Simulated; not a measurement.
**Run report: TiPH₄ClOF₂, molecular dynamics (part 1 of 3)**

TiPH₄ClOF₂, computed with RKS PBE/def2-SVP.

It belongs to a series of runs on one base structure; here: dynamics from the highest image of the converged band. Figures and captions count atoms from 1; the log counts them from 0 in places.

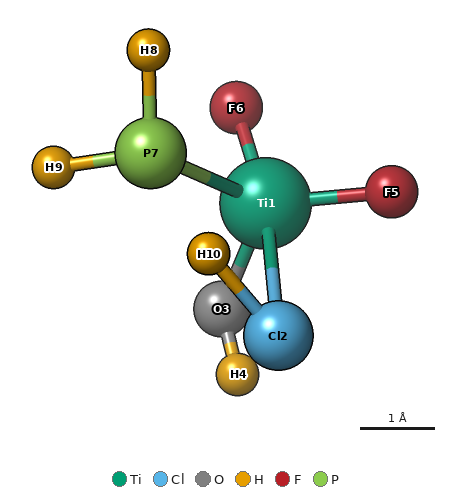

Fig. 1: The structure as given in the input (ball-and-stick view, seen at a tilt; atoms are numbered from 1 in the order of the input). Sticks mark near contacts. Bond lengths as drawn: Cl–H 1.54 Å, Cl–Ti 2.83 Å, F–Ti 1.75 Å, H–O 0.98 Å, H–P 1.43 Å, O–Ti 1.78 Å and P–Ti 2.58 Å.

Summary

| quantity | value |
| --- | --- |
| outcome | finished |
| mean temperature over the second half | 207 K |
| trajectory | 200 steps, 100 fs |
| ensemble | nve |
| temperature in the input | 300.0 K |
| time step | 0.5 fs |
| potential energy (last step) | −52440.1715 eV |
| mean-field energy (last step) | −52440.1715 eV |
| largest force (length of the vector) (last step) | 2.189 eV/Å |
| hardware | 4 threads of Intel Xeon (Granite Rapids), 16 GiB of memory available, shared host |
| wall time | 3.2 min (CPU time 12 min) |
| peak memory | 0.22 GiB |

Notes

So short a trajectory is not equilibrated.

Input
```yaml
crystal:
  periodic: [false, false, false]
  atoms:
    - { symbol: Ti, position_ang: [-0.379787, -0.092223, -0.409499] }
    - { symbol: Cl, position_ang: [0.256122, 1.125753, 2.059214] }
    - { symbol: O, position_ang: [1.051409, -1.068376, -0.013848] }
    - { symbol: H, position_ang: [1.730174, -0.733368, 0.606365] }
    - { symbol: F, position_ang: [-0.134598, 1.519364, -1.044639] }
    - { symbol: F, position_ang: [-1.133855, -0.961606, -1.722095] }
    - { symbol: P, position_ang: [-2.260553, -0.449402, 1.314779] }
    - { symbol: H, position_ang: [-3.582144, -0.31297, 0.781394] }
    - { symbol: H, position_ang: [-2.255562, -1.844468, 1.6274] }
    - { symbol: H, position_ang: [-1.163307, 0.553096, 2.203729] }
basis:
  gaussian: { orbitals: def2-SVP }
hamiltonian:
  xc: pbe
md:
  timestep: 0.5
  n_steps: 200
  ensemble: nve
  temperature: 300.0
  initial_velocities: maxwell_boltzmann
  seed: 8821
```

Launched with:
```bash
dft run input.yaml --threads 4 --pin off --max-ram 5120MiB --backend cpu --events-out ev --progress --plain --runs-dir out
```

The program's output
```
Engine: dft, x86_64-unknown-linux-gnu
Functional definition: PBE
  parameter kappa = 0.804
  parameter beta = 0.06672455060314922
  exchange = pbe_x(kappa = kappa, mu = beta*pi^2/3)
  correlation = pbe_c(beta = beta)
1453 factors; their error is unknown
mean field evaluation 1: about -52430.3257 eV, gradient 7.6e1 eV
mean field evaluation 2: about -52072.8711 eV, gradient 4.2e2 eV
mean field evaluation 4: about -52434.9809 eV, gradient 4.8e1 eV
mean field evaluation 8: about -52440.2326 eV, gradient 7.1e-1 eV
mean field evaluation 16: about -52440.1888 eV, gradient 1.8e-3 eV
mean field -52440.18876735 eV, -1927.1413919636 hartree, gradient 6.8e-5 eV, S^2 0.000000; 0 other end points of the search recorded, 0 dependent functions left out
the calculation of the forces begins
reference -52440.18886251 eV, -1927.1413954606 hartree; 42, 42 occupied and 87, 87 virtual orbitals, 1453 factors
md step     0: t =     0.00 fs  T =   300.0 K  F+E_penalty+E_count = -52440.18876735 eV  E_kin = 0.310224 eV  conserved = -52439.87854335 eV  (30 SCF iters)
these checks for a lower state are left out or cut short: starts, cluster_reference, orbital_swaps, neighbouring_geometries, increment
1453 factors; their error is unknown
mean field -52440.18334707 eV, -1927.1411927720 hartree, gradient 2.3e-5 eV, S^2 0.000000; 0 other end points of the search recorded, 0 dependent functions left out
the calculation of the forces begins
reference -52440.18344229 eV, -1927.1411962711 hartree; 42, 42 occupied and 87, 87 virtual orbitals, 1453 factors
md step     1: t =     0.50 fs  T =   294.8 K  F+E_penalty+E_count = -52440.18334707 eV  E_kin = 0.304876 eV  conserved = -52439.87847067 eV  (34 SCF iters)
[... from here on the SCF iterations and repeated set-up lines of each step are left out, up to the last step ...]
md step     2: t =     1.00 fs  T =   280.7 K  F+E_penalty+E_count = -52440.16845222 eV  E_kin = 0.290273 eV  conserved = -52439.87817889 eV  (34 SCF iters)
md step     3: t =     1.50 fs  T =   262.0 K  F+E_penalty+E_count = -52440.14875973 eV  E_kin = 0.270971 eV  conserved = -52439.87778916 eV  (34 SCF iters)
md step     4: t =     2.00 fs  T =   244.5 K  F+E_penalty+E_count = -52440.13037481 eV  E_kin = 0.252883 eV  conserved = -52439.87749190 eV  (32 SCF iters)
md step     5: t =     2.50 fs  T =   232.6 K  F+E_penalty+E_count = -52440.11794287 eV  E_kin = 0.240519 eV  conserved = -52439.87742432 eV  (33 SCF iters)
md step     6: t =     3.00 fs  T =   227.3 K  F+E_penalty+E_count = -52440.11259599 eV  E_kin = 0.235024 eV  conserved = -52439.87757201 eV  (33 SCF iters)
md step     7: t =     3.50 fs  T =   226.6 K  F+E_penalty+E_count = -52440.11213936 eV  E_kin = 0.234343 eV  conserved = -52439.87779662 eV  (33 SCF iters)
md step     8: t =     4.00 fs  T =   227.4 K  F+E_penalty+E_count = -52440.11309716 eV  E_kin = 0.235143 eV  conserved = -52439.87795375 eV  (33 SCF iters)
md step     9: t =     4.50 fs  T =   227.2 K  F+E_penalty+E_count = -52440.11291984 eV  E_kin = 0.234938 eV  conserved = -52439.87798185 eV  (32 SCF iters)
md step    10: t =     5.00 fs  T =   225.4 K  F+E_penalty+E_count = -52440.11099734 eV  E_kin = 0.233090 eV  conserved = -52439.87790721 eV  (33 SCF iters)
md step    11: t =     5.50 fs  T =   222.9 K  F+E_penalty+E_count = -52440.10833439 eV  E_kin = 0.230537 eV  conserved = -52439.87779749 eV  (33 SCF iters)
md step    12: t =     6.00 fs  T =   221.3 K  F+E_penalty+E_count = -52440.10653751 eV  E_kin = 0.228820 eV  conserved = -52439.87771763 eV  (32 SCF iters)
md step    13: t =     6.50 fs  T =   221.5 K  F+E_penalty+E_count = -52440.10679131 eV  E_kin = 0.229082 eV  conserved = -52439.87770885 eV  (32 SCF iters)
md step    14: t =     7.00 fs  T =   223.8 K  F+E_penalty+E_count = -52440.10918606 eV  E_kin = 0.231402 eV  conserved = -52439.87778394 eV  (32 SCF iters)
md step    15: t =     7.50 fs  T =   226.8 K  F+E_penalty+E_count = -52440.11250315 eV  E_kin = 0.234575 eV  conserved = -52439.87792795 eV  (34 SCF iters)
md step    16: t =     8.00 fs  T =   228.6 K  F+E_penalty+E_count = -52440.11446663 eV  E_kin = 0.236370 eV  conserved = -52439.87809706 eV  (34 SCF iters)
md step    17: t =     8.50 fs  T =   226.5 K  F+E_penalty+E_count = -52440.11245997 eV  E_kin = 0.234238 eV  conserved = -52439.87822168 eV  (34 SCF iters)
md step    18: t =     9.00 fs  T =   219.0 K  F+E_penalty+E_count = -52440.10464014 eV  E_kin = 0.226418 eV  conserved = -52439.87822168 eV  (33 SCF iters)
md step    19: t =     9.50 fs  T =   206.1 K  F+E_penalty+E_count = -52440.09117657 eV  E_kin = 0.213134 eV  conserved = -52439.87804304 eV  (33 SCF iters)
md step    20: t =    10.00 fs  T =   190.8 K  F+E_penalty+E_count = -52440.07501500 eV  E_kin = 0.197303 eV  conserved = -52439.87771204 eV  (33 SCF iters)
md step    21: t =    10.50 fs  T =   178.0 K  F+E_penalty+E_count = -52440.06137732 eV  E_kin = 0.184015 eV  conserved = -52439.87736274 eV  (33 SCF iters)
md step    22: t =    11.00 fs  T =   172.6 K  F+E_penalty+E_count = -52440.05565964 eV  E_kin = 0.178475 eV  conserved = -52439.87718417 eV  (33 SCF iters)
md step    23: t =    11.50 fs  T =   177.2 K  F+E_penalty+E_count = -52440.06057898 eV  E_kin = 0.183285 eV  conserved = -52439.87729415 eV  (33 SCF iters)
md step    24: t =    12.00 fs  T =   190.3 K  F+E_penalty+E_count = -52440.07442801 eV  E_kin = 0.196784 eV  conserved = -52439.87764411 eV  (33 SCF iters)
md step    25: t =    12.50 fs  T =   206.7 K  F+E_penalty+E_count = -52440.09179797 eV  E_kin = 0.213744 eV  conserved = -52439.87805443 eV  (33 SCF iters)
md step    26: t =    13.00 fs  T =   220.4 K  F+E_penalty+E_count = -52440.10626772 eV  E_kin = 0.227925 eV  conserved = -52439.87834268 eV  (34 SCF iters)
md step    27: t =    13.50 fs  T =   227.0 K  F+E_penalty+E_count = -52440.11320239 eV  E_kin = 0.234780 eV  conserved = -52439.87842246 eV  (34 SCF iters)
md step    28: t =    14.00 fs  T =   225.2 K  F+E_penalty+E_count = -52440.11116224 eV  E_kin = 0.232850 eV  conserved = -52439.87831263 eV  (34 SCF iters)
md step    29: t =    14.50 fs  T =   216.2 K  F+E_penalty+E_count = -52440.10170182 eV  E_kin = 0.223612 eV  conserved = -52439.87809001 eV  (33 SCF iters)
md step    30: t =    15.00 fs  T =   203.4 K  F+E_penalty+E_count = -52440.08821252 eV  E_kin = 0.210370 eV  conserved = -52439.87784264 eV  (34 SCF iters)
md step    31: t =    15.50 fs  T =   190.4 K  F+E_penalty+E_count = -52440.07453807 eV  E_kin = 0.196895 eV  conserved = -52439.87764265 eV  (33 SCF iters)
md step    32: t =    16.00 fs  T =   180.1 K  F+E_penalty+E_count = -52440.06380438 eV  E_kin = 0.186266 eV  conserved = -52439.87753874 eV  (34 SCF iters)
md step    33: t =    16.50 fs  T =   174.1 K  F+E_penalty+E_count = -52440.05763507 eV  E_kin = 0.180085 eV  conserved = -52439.87755053 eV  (33 SCF iters)
md step    34: t =    17.00 fs  T =   172.3 K  F+E_penalty+E_count = -52440.05584455 eV  E_kin = 0.178180 eV  conserved = -52439.87766418 eV  (33 SCF iters)
md step    35: t =    17.50 fs  T =   173.0 K  F+E_penalty+E_count = -52440.05669096 eV  E_kin = 0.178864 eV  conserved = -52439.87782699 eV  (33 SCF iters)
md step    36: t =    18.00 fs  T =   173.9 K  F+E_penalty+E_count = -52440.05773416 eV  E_kin = 0.179779 eV  conserved = -52439.87795556 eV  (34 SCF iters)
md step    37: t =    18.50 fs  T =   173.3 K  F+E_penalty+E_count = -52440.05712722 eV  E_kin = 0.179156 eV  conserved = -52439.87797077 eV  (33 SCF iters)
md step    38: t =    19.00 fs  T =   171.1 K  F+E_penalty+E_count = -52440.05478518 eV  E_kin = 0.176932 eV  conserved = -52439.87785344 eV  (32 SCF iters)
md step    39: t =    19.50 fs  T =   169.1 K  F+E_penalty+E_count = -52440.05259551 eV  E_kin = 0.174911 eV  conserved = -52439.87768422 eV  (34 SCF iters)
md step    40: t =    20.00 fs  T =   169.8 K  F+E_penalty+E_count = -52440.05314389 eV  E_kin = 0.175535 eV  conserved = -52439.87760843 eV  (33 SCF iters)
md step    41: t =    20.50 fs  T =   173.9 K  F+E_penalty+E_count = -52440.05753309 eV  E_kin = 0.179807 eV  conserved = -52439.87772594 eV  (34 SCF iters)
md step    42: t =    21.00 fs  T =   179.8 K  F+E_penalty+E_count = -52440.06392886 eV  E_kin = 0.185932 eV  conserved = -52439.87799669 eV  (33 SCF iters)
md step    43: t =    21.50 fs  T =   183.6 K  F+E_penalty+E_count = -52440.06816961 eV  E_kin = 0.189904 eV  conserved = -52439.87826515 eV  (33 SCF iters)
md step    44: t =    22.00 fs  T =   181.5 K  F+E_penalty+E_count = -52440.06608940 eV  E_kin = 0.187712 eV  conserved = -52439.87837789 eV  (33 SCF iters)
md step    45: t =    22.50 fs  T =   171.7 K  F+E_penalty+E_count = -52440.05586385 eV  E_kin = 0.177588 eV  conserved = -52439.87827623 eV  (33 SCF iters)
md step    46: t =    23.00 fs  T =   155.7 K  F+E_penalty+E_count = -52440.03896332 eV  E_kin = 0.160956 eV  conserved = -52439.87800714 eV  (33 SCF iters)
md step    47: t =    23.50 fs  T =   137.1 K  F+E_penalty+E_count = -52440.01949762 eV  E_kin = 0.141823 eV  conserved = -52439.87767471 eV  (35 SCF iters)
md step    48: t =    24.00 fs  T =   121.1 K  F+E_penalty+E_count = -52440.00262097 eV  E_kin = 0.125231 eV  conserved = -52439.87739012 eV  (35 SCF iters)
md step    49: t =    24.50 fs  T =   111.7 K  F+E_penalty+E_count = -52439.99278246 eV  E_kin = 0.115544 eV  conserved = -52439.87723852 eV  (34 SCF iters)
md step    50: t =    25.00 fs  T =   111.3 K  F+E_penalty+E_count = -52439.99236008 eV  E_kin = 0.115096 eV  conserved = -52439.87726363 eV  (34 SCF iters)
md step    51: t =    25.50 fs  T =   119.4 K  F+E_penalty+E_count = -52440.00095410 eV  E_kin = 0.123493 eV  conserved = -52439.87746148 eV  (35 SCF iters)
md step    52: t =    26.00 fs  T =   133.1 K  F+E_penalty+E_count = -52440.01545950 eV  E_kin = 0.137681 eV  conserved = -52439.87777870 eV  (35 SCF iters)
md step    53: t =    26.50 fs  T =   147.8 K  F+E_penalty+E_count = -52440.03093368 eV  E_kin = 0.152815 eV  conserved = -52439.87811905 eV  (34 SCF iters)
md step    54: t =    27.00 fs  T =   158.4 K  F+E_penalty+E_count = -52440.04213688 eV  E_kin = 0.163774 eV  conserved = -52439.87836256 eV  (34 SCF iters)
md step    55: t =    27.50 fs  T =   161.5 K  F+E_penalty+E_count = -52440.04540100 eV  E_kin = 0.166993 eV  conserved = -52439.87840832 eV  (34 SCF iters)
md step    56: t =    28.00 fs  T =   156.6 K  F+E_penalty+E_count = -52440.04015612 eV  E_kin = 0.161926 eV  conserved = -52439.87823003 eV  (34 SCF iters)
md step    57: t =    28.50 fs  T =   146.3 K  F+E_penalty+E_count = -52440.02925296 eV  E_kin = 0.151336 eV  conserved = -52439.87791730 eV  (34 SCF iters)
md step    58: t =    29.00 fs  T =   135.3 K  F+E_penalty+E_count = -52440.01754404 eV  E_kin = 0.139903 eV  conserved = -52439.87764146 eV  (34 SCF iters)
md step    59: t =    29.50 fs  T =   127.4 K  F+E_penalty+E_count = -52440.00928829 eV  E_kin = 0.131745 eV  conserved = -52439.87754333 eV  (34 SCF iters)
md step    60: t =    30.00 fs  T =   124.2 K  F+E_penalty+E_count = -52440.00604645 eV  E_kin = 0.128416 eV  conserved = -52439.87763026 eV  (34 SCF iters)
md step    61: t =    30.50 fs  T =   124.5 K  F+E_penalty+E_count = -52440.00654659 eV  E_kin = 0.128760 eV  conserved = -52439.87778638 eV  (34 SCF iters)
md step    62: t =    31.00 fs  T =   126.2 K  F+E_penalty+E_count = -52440.00837957 eV  E_kin = 0.130498 eV  conserved = -52439.87788116 eV  (34 SCF iters)
md step    63: t =    31.50 fs  T =   127.8 K  F+E_penalty+E_count = -52440.00997916 eV  E_kin = 0.132119 eV  conserved = -52439.87786047 eV  (34 SCF iters)
md step    64: t =    32.00 fs  T =   129.3 K  F+E_penalty+E_count = -52440.01151369 eV  E_kin = 0.133758 eV  conserved = -52439.87775606 eV  (33 SCF iters)
md step    65: t =    32.50 fs  T =   132.3 K  F+E_penalty+E_count = -52440.01447672 eV  E_kin = 0.136838 eV  conserved = -52439.87763857 eV  (34 SCF iters)
md step    66: t =    33.00 fs  T =   138.3 K  F+E_penalty+E_count = -52440.02061924 eV  E_kin = 0.143045 eV  conserved = -52439.87757468 eV  (34 SCF iters)
md step    67: t =    33.50 fs  T =   148.3 K  F+E_penalty+E_count = -52440.03091484 eV  E_kin = 0.153313 eV  conserved = -52439.87760147 eV  (34 SCF iters)
md step    68: t =    34.00 fs  T =   161.7 K  F+E_penalty+E_count = -52440.04493868 eV  E_kin = 0.167212 eV  conserved = -52439.87772642 eV  (34 SCF iters)
md step    69: t =    34.50 fs  T =   176.8 K  F+E_penalty+E_count = -52440.06072578 eV  E_kin = 0.182795 eV  conserved = -52439.87793108 eV  (34 SCF iters)
md step    70: t =    35.00 fs  T =   190.4 K  F+E_penalty+E_count = -52440.07507928 eV  E_kin = 0.196909 eV  conserved = -52439.87817071 eV  (34 SCF iters)
md step    71: t =    35.50 fs  T =   199.2 K  F+E_penalty+E_count = -52440.08431433 eV  E_kin = 0.205939 eV  conserved = -52439.87837520 eV  (34 SCF iters)
md step    72: t =    36.00 fs  T =   200.1 K  F+E_penalty+E_count = -52440.08540191 eV  E_kin = 0.206945 eV  conserved = -52439.87845705 eV  (34 SCF iters)
md step    73: t =    36.50 fs  T =   192.4 K  F+E_penalty+E_count = -52440.07732334 eV  E_kin = 0.198977 eV  conserved = -52439.87834669 eV  (34 SCF iters)
md step    74: t =    37.00 fs  T =   178.0 K  F+E_penalty+E_count = -52440.06209468 eV  E_kin = 0.184050 eV  conserved = -52439.87804452 eV  (34 SCF iters)
md step    75: t =    37.50 fs  T =   161.5 K  F+E_penalty+E_count = -52440.04465979 eV  E_kin = 0.166999 eV  conserved = -52439.87766096 eV  (34 SCF iters)
md step    76: t =    38.00 fs  T =   148.7 K  F+E_penalty+E_count = -52440.03111884 eV  E_kin = 0.153734 eV  conserved = -52439.87738506 eV  (34 SCF iters)
md step    77: t =    38.50 fs  T =   143.6 K  F+E_penalty+E_count = -52440.02585372 eV  E_kin = 0.148489 eV  conserved = -52439.87736486 eV  (34 SCF iters)
md step    78: t =    39.00 fs  T =   146.7 K  F+E_penalty+E_count = -52440.02931596 eV  E_kin = 0.151722 eV  conserved = -52439.87759360 eV  (33 SCF iters)
md step    79: t =    39.50 fs  T =   154.9 K  F+E_penalty+E_count = -52440.03810796 eV  E_kin = 0.160189 eV  conserved = -52439.87791944 eV  (34 SCF iters)
md step    80: t =    40.00 fs  T =   163.5 K  F+E_penalty+E_count = -52440.04724573 eV  E_kin = 0.169083 eV  conserved = -52439.87816255 eV  (33 SCF iters)
md step    81: t =    40.50 fs  T =   168.9 K  F+E_penalty+E_count = -52440.05288506 eV  E_kin = 0.174656 eV  conserved = -52439.87822911 eV  (34 SCF iters)
md step    82: t =    41.00 fs  T =   169.9 K  F+E_penalty+E_count = -52440.05382557 eV  E_kin = 0.175690 eV  conserved = -52439.87813532 eV  (34 SCF iters)
md step    83: t =    41.50 fs  T =   167.7 K  F+E_penalty+E_count = -52440.05136469 eV  E_kin = 0.173405 eV  conserved = -52439.87796008 eV  (34 SCF iters)
md step    84: t =    42.00 fs  T =   164.7 K  F+E_penalty+E_count = -52440.04812839 eV  E_kin = 0.170337 eV  conserved = -52439.87779125 eV  (34 SCF iters)
md step    85: t =    42.50 fs  T =   163.5 K  F+E_penalty+E_count = -52440.04671150 eV  E_kin = 0.169021 eV  conserved = -52439.87769085 eV  (34 SCF iters)
md step    86: t =    43.00 fs  T =   165.4 K  F+E_penalty+E_count = -52440.04867286 eV  E_kin = 0.170986 eV  conserved = -52439.87768664 eV  (33 SCF iters)
md step    87: t =    43.50 fs  T =   170.5 K  F+E_penalty+E_count = -52440.05406250 eV  E_kin = 0.176287 eV  conserved = -52439.87777583 eV  (34 SCF iters)
md step    88: t =    44.00 fs  T =   177.5 K  F+E_penalty+E_count = -52440.06146163 eV  E_kin = 0.183534 eV  conserved = -52439.87792761 eV  (34 SCF iters)
md step    89: t =    44.50 fs  T =   184.1 K  F+E_penalty+E_count = -52440.06848721 eV  E_kin = 0.190401 eV  conserved = -52439.87808584 eV  (34 SCF iters)
md step    90: t =    45.00 fs  T =   188.1 K  F+E_penalty+E_count = -52440.07270977 eV  E_kin = 0.194534 eV  conserved = -52439.87817556 eV  (34 SCF iters)
md step    91: t =    45.50 fs  T =   188.3 K  F+E_penalty+E_count = -52440.07282626 eV  E_kin = 0.194694 eV  conserved = -52439.87813208 eV  (34 SCF iters)
md step    92: t =    46.00 fs  T =   185.3 K  F+E_penalty+E_count = -52440.06961616 eV  E_kin = 0.191666 eV  conserved = -52439.87795060 eV  (34 SCF iters)
md step    93: t =    46.50 fs  T =   182.0 K  F+E_penalty+E_count = -52440.06593163 eV  E_kin = 0.188208 eV  conserved = -52439.87772388 eV  (34 SCF iters)
md step    94: t =    47.00 fs  T =   181.4 K  F+E_penalty+E_count = -52440.06522590 eV  E_kin = 0.187617 eV  conserved = -52439.87760881 eV  (34 SCF iters)
md step    95: t =    47.50 fs  T =   185.2 K  F+E_penalty+E_count = -52440.06919086 eV  E_kin = 0.191478 eV  conserved = -52439.87771254 eV  (33 SCF iters)
md step    96: t =    48.00 fs  T =   191.7 K  F+E_penalty+E_count = -52440.07617978 eV  E_kin = 0.198184 eV  conserved = -52439.87799597 eV  (34 SCF iters)
md step    97: t =    48.50 fs  T =   196.8 K  F+E_penalty+E_count = -52440.08181064 eV  E_kin = 0.203515 eV  conserved = -52439.87829536 eV  (34 SCF iters)
md step    98: t =    49.00 fs  T =   196.3 K  F+E_penalty+E_count = -52440.08141681 eV  E_kin = 0.202972 eV  conserved = -52439.87844505 eV  (33 SCF iters)
md step    99: t =    49.50 fs  T =   187.8 K  F+E_penalty+E_count = -52440.07257951 eV  E_kin = 0.194203 eV  conserved = -52439.87837625 eV  (34 SCF iters)
md step   100: t =    50.00 fs  T =   172.3 K  F+E_penalty+E_count = -52440.05625029 eV  E_kin = 0.178123 eV  conserved = -52439.87812709 eV  (34 SCF iters)
md step   101: t =    50.50 fs  T =   153.2 K  F+E_penalty+E_count = -52440.03624188 eV  E_kin = 0.158449 eV  conserved = -52439.87779297 eV  (34 SCF iters)
```
